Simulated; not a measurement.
**Geometry relaxation of Nb**

The run: geometry relaxation of Nb (P6₃/mmc, 2 atoms in the cell). Method and program: DFT, PBEsol, plane waves, PAW, Ueff = 30 eV on Nb f.

The structure was built on a prototype by a generator; it need not be a known phase.

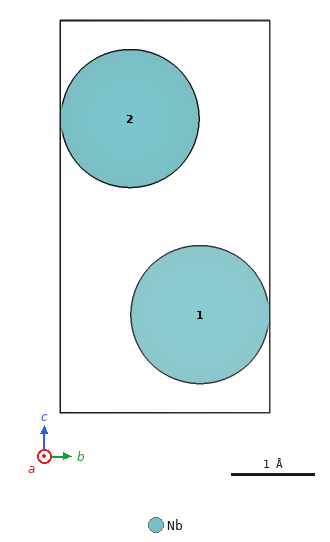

Fig. 1: The input geometry (spheres-only view of the cell of the calculation, along the a axis; atoms are numbered from 1 in the order of the input). An atom can appear more than once, as a periodic image.

**Input file**
```yaml
crystal:
  lattice:
    - [2.921569454, 0.0, 0.0]
    - [-1.460784727, 2.5301533661, 0.0]
    - [0.0, 0.0, 4.7329425156]
  atoms:
    - { symbol: Nb, position: [0.3333333333, 0.6666666667, 0.25] }
    - { symbol: Nb, position: [0.6666666667, 0.3333333333, 0.75] }
kpoints:
  mp_grid: { grid: [17, 17, 9] }
scf:
  occupations: { method: fermi_dirac, width: 0.05 }
  max_iter: 50
hamiltonian:
  xc: pbesol
  pseudopotentials: { kind: paw }
  hubbard: { sites: [{ species: Nb, l: f, u_eff: 30.0 }] }
output:
  forces: true
  stress: true
relax:
  f_tol: 0.005
  max_steps: 40
  cell: {}
```

Hardware: 1 thread of Arm Neoverse V1, 112 GiB of memory available, shared host.

Launched with:
```bash
dft run input.yaml --threads 1 --pin off --max-ram 2048MiB --backend cpu --events-out ev --progress --plain --runs-dir out
```

**Output**
```
Error: inconsistent input (hamiltonian.hubbard.sites[].l, hamiltonian.hubbard.sites[].shell): the file of Nb doesn't list 4f, and it can't be added: PBE doesn't bind the shell 4f of the free atom, whose level lies at +1.03 eV. Type an atom or ion with it (hamiltonian.pseudopotentials.projection_atoms), take another file or name another shell
```

**What the run reported**

| quantity | value |
| --- | --- |
| outcome | refused by the program |
| space group (tolerance 0.01 Å) | P6₃/mmc (194) |

A setting was made wrong on purpose: a U on a shell that isn't there (`hamiltonian.hubbard`). The program refused the input: “inconsistent input (hamiltonian.hubbard.sites[].l, hamiltonian.hubbard.sites[].shell): the file of Nb doesn't list 4f, and it can't be added: PBE doesn't bind the shell 4f of the free atom, whose level lies at +1.03 eV …”

The run behind this (2 atoms in its input) lasted 0.17 s of wall time on one thread of Arm Neoverse V1. The machine was shared, so the time is rough. The program was a development build.
